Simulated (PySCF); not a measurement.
## A study: C$_{6}$H$_{6}$O, SMILES `Oc1ccccc1`

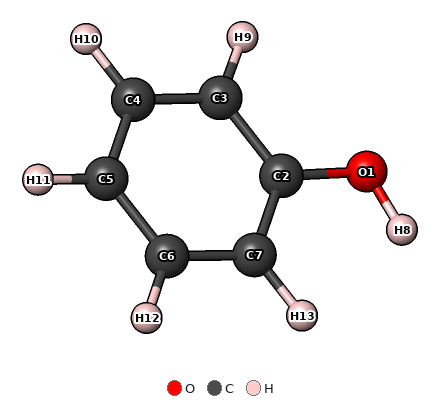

The molecule, with its atoms numbered as below. No frequency check shows the geometry to be a minimum.

Cartesian coordinates (Å):

```
O1      -2.2941   -0.1141    0.0000
C2      -0.9351   -0.0341    0.0000
C3      -0.2060   -1.2193    0.0000
C4       1.1742   -1.1769    0.0000
C5       1.8403    0.0382    0.0000
C6       1.1151    1.2164    0.0000
C7      -0.2681    1.1848    0.0000
H8      -2.6731    0.7731    0.0000
H9      -0.7403   -2.1560    0.0000
H10      1.7345   -2.1000    0.0000
H11      2.9192    0.0662    0.0000
H12      1.6251    2.1686    0.0000
H13     -0.8353    2.1071    0.0000
```

### 1. Bonding charge

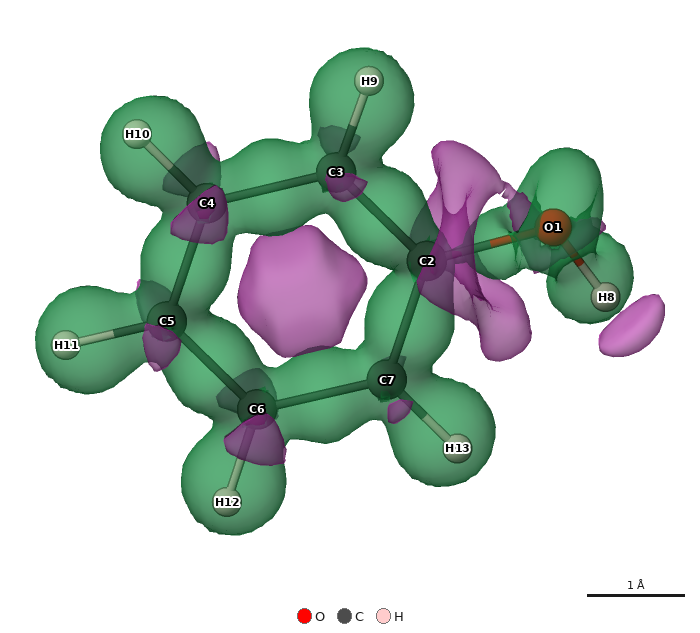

Deformation density (molecule less spherical, spin-averaged free atoms at the same positions), surfaces at ±0.09 e/Å³; green: gain, purple: loss.

PySCF calculation, M06-2X/def2-SVPD, gas phase; geometry: GFN2-xTB.

Question: Describe the bonding that the map shows.

Answer: The five largest and four smallest: O1–H8: +0.86 e/Å³ at the bond critical point (bond length 0.96 Å). C4–H10: +0.73 e/Å³ at the bond critical point (bond length 1.08 Å). C6–H12: +0.73 e/Å³ at the bond critical point (bond length 1.08 Å). C3–H9: +0.73 e/Å³ at the bond critical point (bond length 1.08 Å). C5–H11: +0.72 e/Å³ at the bond critical point (bond length 1.08 Å). C3–C4: +0.62 e/Å³ at the bond critical point (bond length 1.38 Å). C4–C5: +0.62 e/Å³ at the bond critical point (bond length 1.39 Å). C6–C7: +0.62 e/Å³ at the bond critical point (bond length 1.38 Å). O1–C2: +0.18 e/Å³ at the bond critical point (bond length 1.36 Å). In all, 3.1 electrons gather in the regions of gain relative to the promolecule.

Question: Where do the Hirshfeld charges lie?

Answer: The highest Hirshfeld charge is on H8 (+0.18 e), the lowest on O1 (−0.21 e).

### 2. Electrostatic potential

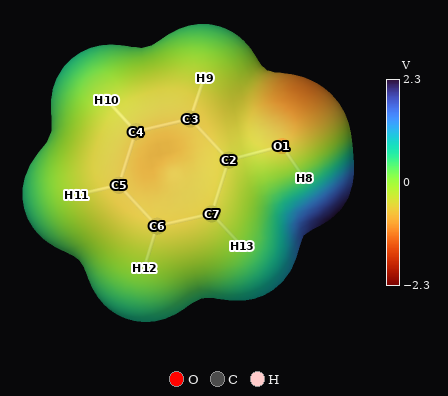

Electrostatic potential on the surface of electron density 0.001 a.u.

Question: Where are the extremes of the potential on the surface?

Answer: Highest: 2.27 V, 1.2 Å from H8. Further maxima include 0.71 V, 1.3 Å from H12; 0.63 V, 1.3 Å from H10. Lowest: −1.10 V, 1.8 Å from O1, and at like points elsewhere. Further minima include −0.75 V, off the C4–C5 bond (2.2 Å from its atoms), and at like points elsewhere. The surface is sampled at points, so like sites can differ by a few per cent and only the strongest of them is named.

### 3. In an electric field

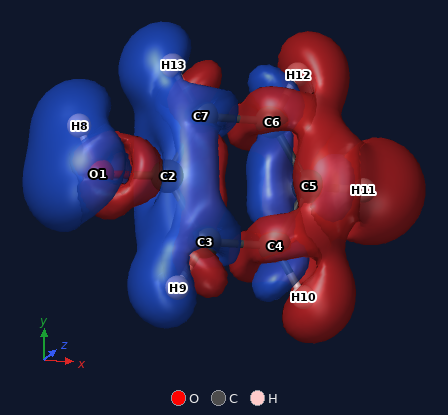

Change of the electron density in a uniform field of 0.21 V/Å, surfaces at ±0.001 e/Å³ (red: gain, blue: loss).

Computed with PySCF, PBE/6-31+G*, geometry: GFN2-xTB. The basis has diffuse s and p functions alone, which still leaves polarisabilities too small, most of all across bonds.

Question: Along which Cartesian direction does the field point?

Answer: Along −x: electrons gather on the +x side, against the field.

Question: What dipole is induced, and what polarisability does it imply?

Answer: The induced dipole is 0.93 D (along the field); α along this axis, from the fields in both directions, is 91 bohr³ (13.5 Å³).

Question: Which atoms gain and lose the most charge?

Answer: Electrons gather most on C5 (Hirshfeld charge changes by −0.012 e) and leave O1 most (+0.013 e); 0.069 electrons are displaced in all.

### 4. Localised orbitals

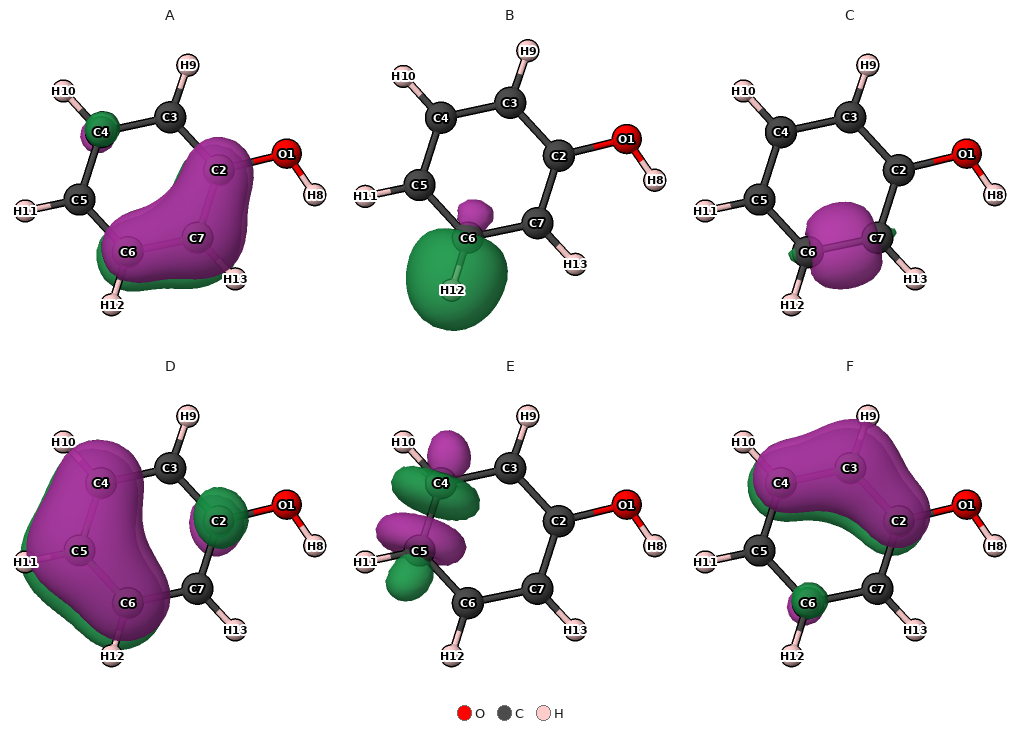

Intrinsic bond orbitals (IBO), occupied and valence-virtual; each surface holds about 80 % of the orbital's density. Energies are diagonal elements of the Fock matrix.

Computed with PySCF, B3LYP/def2-SVPD, geometry: GFN2-xTB.

Question: Name the orbitals, with their atomic make-up and energies.

Answer: By panel:
- A: delocalised π orbital mainly over C7, C6 and C2 (C7 53 %, C6 22 %, C2 20 %; −8.4 eV)
- B: σ bond C6–H12 (C6 57 %, H12 42 %; −13.5 eV)
- C: σ bond C7–C6 (C7 50 %, C6 49 %; −16.5 eV)
- D: delocalised π orbital mainly over C5, C6 and C4 (C5 51 %, C6 23 %, C4 21 %; −8.1 eV)
- E: σ* orbital C5–C4 (C5 50 %, C4 49 %; 15.2 eV)
- F: delocalised π orbital mainly over C3, C4 and C2 (C3 52 %, C4 23 %, C2 20 %; −8.3 eV)

Run times: 3 timed runs behind this (inputs of 13 atoms) took 36 to 72 s of wall time each, on one thread of Arm Neoverse V2. The hosts were shared with other jobs, which can slow a run.
